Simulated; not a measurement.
# HfC: single-point calculation

System: HfC (F-43m, 2 atoms in the cell).
Method: DFT, PBE, plane waves, PAW, no spin polarisation.

The structure was made by a generator, so it may or may not be a known phase. Some settings of this run were made unusual or wrong on purpose. Figures and captions count atoms from 1; the log counts them from 0 in places.

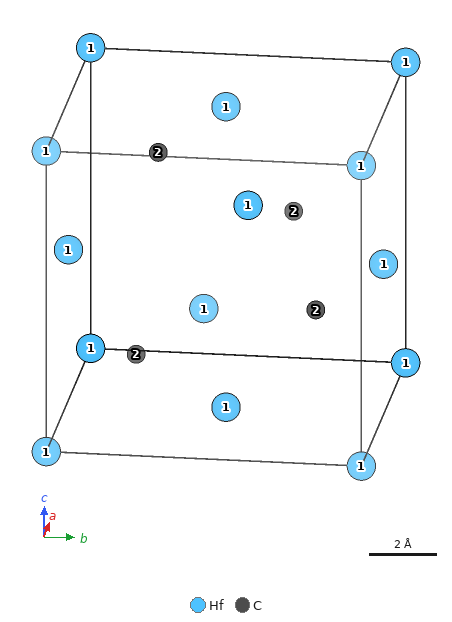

The structure (ball-and-stick view of the cell 4 times as large as that of the calculation, set on its symmetry axes, seen at an oblique angle; atoms are numbered from 1 in the order of the input).

Input
```yaml
crystal:
  lattice:
    - [0.0, 4.76645464, 4.76645464]
    - [4.76645464, 0.0, 4.76645464]
    - [4.76645464, 4.76645464, 0.0]
  atoms:
    - { symbol: Hf, position: [0.0, 0.0, 0.0] }
    - { symbol: C, position: [0.75, 0.75, 0.75] }
basis:
  ecutwfc: 420
kpoints:
  mp_grid: { grid: [12, 12, 12] }
hamiltonian:
  xc: pbe
scf:
  occupations: { method: gaussian, width: 0.02 }
  max_iter: 80
output:
  forces: true
  eigenvalues: true
  stress: true
```

Run on 1 thread of Intel Xeon (Sapphire Rapids), 32 GiB of memory available, shared host.

Launched with:
```bash
dft run input.yaml --threads 1 --pin off --max-ram 2560MiB --backend cpu --events-out ev --progress --plain --runs-dir out
```

Log
```
Engine: dft, x86_64-unknown-linux-gnu
Pseudopotentials: kind: paw
Pseudopotential: Hf, paw, valence charge 26, recommended cutoff 420 eV (normal), Hf.paw
Pseudopotential: C, paw, valence charge 4, recommended cutoff 420 eV (normal), C.paw
Functional definition: PBE
  parameter kappa = 0.804
  parameter beta = 0.06672455060314922
  exchange = pbe_x(kappa = kappa, mu = beta*pi^2/3)
  correlation = pbe_c(beta = beta)
Crystal: 2 atoms, lattice volume = 216.579 Å³
Basis set: ecut = 420 eV, 4279 PW (Γ), exchange–correlation on 96×96×96 points (8 copies of the dense FFT grid, shifted against one another)
Bands: 19, of which v1, the nominal top of the filled ones, is band 15 counted from 1 (14 counted from 0)
Symmetry: 24 space group operations
Space group: F-43m (ITA 216), of the structure as read, at distance tolerance 6.0e-5 Å
k-points: 72 of 1728 (time reversal used)
Non-local potential: Hf, projectors of the file, l = 0: 3, l = 1: 2, l = 2: 2, l = 3: 3
Non-local potential: C, projectors of the file, l = 0: 2, l = 1: 2, l = 2: 1
PAW form: soft (Blöchl's): semilocal exchange-correlation on the pseudo side does not see the compensation charge
PAW one-centre angular grid: Hf, 590 points (default); XC on 64 Gauss nodes
PAW one-centre angular grid: C, 110 points (default); XC on 64 Gauss nodes
Initial density: superposition of atomic densities (neutral atoms: chi_scale 0, normalization atom), corrected by the library's trained network
Initial wavefunctions: pseudopotential atomic-orbital guess
Functional: x = pbe(κ = 0.804, μ = 0.2195149727645171), c = pbe(β = 0.06672455060314922)
SCF iter   1: F=—  HF=-15958.616385 eV  |F-HF|=—  |Δ(HF+E_count)|=         —  Δρ=1.99e-2  dr2=3.22e0  ethr=1.77e-3  ⟨swp⟩=5.2  Hψ=5723  notcnv=0
preconditioner: auto → LDOS  [insulator: Δε(μ)=0.026 eV  Ē_g=10.469 eV  σ=0.020 eV  W_gap=0.53  n_scr=26 (ndim 8)  ℏωp=11.8 eV  f_vac=0.476  D(μ)=7.92/eV (n_scr^D=58)  ε∞_Penn≈2.3  β→1.0]
SCF iter   2: F=—  HF=-15958.599672 eV  |F-HF|=—  |Δ(HF+E_count)|=   1.67e-2  Δρ=2.30e-2  dr2=3.99e0  ethr=1.77e-3  ⟨swp⟩=2.0  Hψ=2448  notcnv=0
SCF iter   3: F=—  HF=-15958.501431 eV  |F-HF|=—  |Δ(HF+E_count)|=   9.82e-2  Δρ=1.97e-3  dr2=3.30e-2  ethr=1.77e-3  ⟨swp⟩=2.1  Hψ=2111  notcnv=0
SCF iter   4: F=—  HF=-15958.502121 eV  |F-HF|=—  |Δ(HF+E_count)|=   6.90e-4  Δρ=1.37e-3  dr2=1.16e-2  ethr=1.10e-4  ⟨swp⟩=2.0  Hψ=2891  notcnv=0
SCF iter   5: F=—  HF=-15958.501749 eV  |F-HF|=—  |Δ(HF+E_count)|=   3.72e-4  Δρ=1.04e-3  dr2=7.51e-3  ethr=3.87e-5  ⟨swp⟩=1.0  Hψ=1368  notcnv=0
SCF iter   6: F=—  HF=-15958.501569 eV  |F-HF|=—  |Δ(HF+E_count)|=   1.81e-4  Δρ=1.66e-4  dr2=1.98e-4  ethr=2.50e-5  ⟨swp⟩=2.0  Hψ=1470  notcnv=0
SCF iter   7: F=—  HF=-15958.501589 eV  |F-HF|=—  |Δ(HF+E_count)|=   1.99e-5  Δρ=2.56e-5  dr2=1.34e-6  ethr=6.61e-7  ⟨swp⟩=3.0  Hψ=2354  notcnv=0
SCF iter   8: F=—  HF=-15958.501541 eV  |F-HF|=—  |Δ(HF+E_count)|=   4.74e-5  Δρ=3.66e-5  dr2=6.50e-6  ethr=4.48e-9  ⟨swp⟩=2.0  Hψ=2458  notcnv=0
SCF iter   9: F=—  HF=-15958.501540 eV  |F-HF|=—  |Δ(HF+E_count)|=   7.27e-7  Δρ=9.66e-6  dr2=4.44e-7  ethr=4.48e-9  ⟨swp⟩=2.1  Hψ=2269  notcnv=0
SCF iter  10: F=-15958.501540 eV  HF=-15958.501540 eV  |F-HF|=1.75e-8  |Δ(HF+E_count)|=   1.89e-8  Δρ=1.66e-6  dr2=1.62e-8  ethr=3.33e-10  ⟨swp⟩=4.5  Hψ=5046  notcnv=0
SCF 1 converged in 10 iterations: F = -15958.501540 eV  dr2 = 1.62e-8
  greatest PAW one-centre occupation: 0.999 electrons in one spin orbital (limit 2), on the Hf atom at site 0 (counted from 0), in its partial waves of l = 0
```

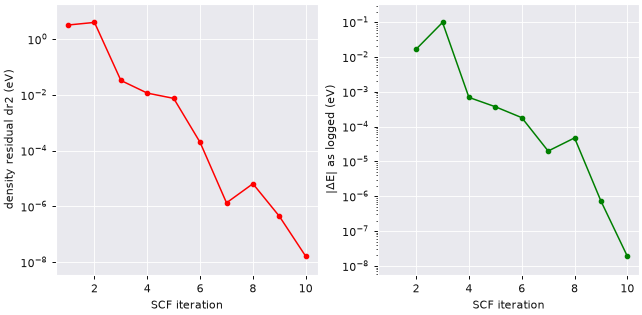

Convergence of the self-consistent field: density residual dr2 and size of the energy change against the SCF iteration. The residual comes down, with one marked jump up, by a factor of about 5, at step 8.

```
SCF converged after 10 iterations
Free energy (F): -15958.501540 eV
Harris-Foulkes:  -15958.501540 eV  (|F-HF|=1.75e-8)
Internal energy: -15958.499338 eV  (E = F + TS)
E sigma→0 (E₀):  -15958.500439 eV
Entropy (-TS):   -0.002202 eV (-1.101 meV/atom)
Fermi energy:    -1.074271 eV
--- Per-component energies (eV) ---
  E_band       = -583.979921
  E_kinetic    = 485.365405
  E_local      = -9728.736867  (includes V_loc(G=0)·N_el)
  E_nonlocal   = -1216.069802
  E_hartree    = 4382.274780
  E_xc         = -334.862665
  E_vxc        = -307.176745  (∫ρ·V_xc dr)
  E_paw        = -7024.259661  (= ΣΔE_a)
  E_vpaw       = 1418.093284  (= ΣTr[D̂ρ^β])
  E_aug_tail   = -0.000000  (compensation charges beyond the density's cutoff)
  E_ewald      = -2522.210527
  E_smearing   = -0.002202  (= −TS)
  E_closure    = -0.000000  (closes the sum)
  Σ components = -15958.501540   (vs F -15958.501540, Δ=0.00e0)
--- Forces (eV/Å), atoms counted from 1 ---
  atom   1  Hf    -0.00000000     0.00000000    -0.00000000
  atom   2  C      0.00000000    -0.00000000    -0.00000000
  max |Σ_I F_I| component: 1.25e-16 eV/Å
--- Stress (GPa, compression-positive) ---
       -2.901537       0.000000      -0.000000
        0.000000      -2.901537       0.000000
       -0.000000       0.000000      -2.901537
  P = ⅓ Tr σ = -2.9015 GPa (-29.015 kbar)
--- Band table (eV; the first three rows and the last of 72) ---
  k-point 0: bands = ["-65.7148", "-34.2207", "-34.2207", "-34.2207", "-15.6890", "-15.6890", "-15.6890", "-15.6681", "-15.6681", "-15.6681", "-15.6412", "-9.0174", "-2.5691", "-1.2201", "-1.2201", "-1.2201", "-0.6397", "-0.6397", "-0.1913"]
  k-point 1: bands = ["-65.7148", "-34.2207", "-34.2207", "-34.2207", "-15.6890", "-15.6889", "-15.6889", "-15.6681", "-15.6681", "-15.6681", "-15.6412", "-9.0168", "-2.5726", "-1.2160", "-1.2160", "-1.1956", "-0.6408", "-0.6408", "-0.2066"]
  k-point 2: bands = ["-65.7148", "-34.2207", "-34.2207", "-34.2207", "-15.6889", "-15.6889", "-15.6889", "-15.6681", "-15.6681", "-15.6681", "-15.6412", "-9.0150", "-2.5809", "-1.2047", "-1.2047", "-1.1276", "-0.6426", "-0.6426", "-0.2527"]
  k-point 71: bands = ["-65.7148", "-34.2207", "-34.2207", "-34.2207", "-15.6889", "-15.6889", "-15.6889", "-15.6681", "-15.6681", "-15.6681", "-15.6412", "-9.0045", "-2.5940", "-1.1713", "-1.0707", "-0.6792", "-0.6771", "-0.6583", "-0.5985"]
```

Outcome

| quantity | value |
| --- | --- |
| outcome | converged |
| space group (tolerance 0.01 Å) | F-43m (216) |
| electrons treated | 30 |
| free energy | −15958.5015 eV |
| Fermi energy | −1.074 eV |
| gap on the k-point mesh | none (metallic) |
| pressure | −2.90 GPa |
| largest force (length of the vector) | under 0.001 eV/Å |
| wall time | 16 s |
| peak memory | 0.6 GiB |

What went wrong

This input holds a deliberate fault: a lattice typed in bohr (`crystal.lattice`). Numbers in bohr are read as ångström, so the cell is 1.89 times too large and the atoms hardly bond. The run converged all the same; its numbers are those of the faulty input and shouldn't be used.
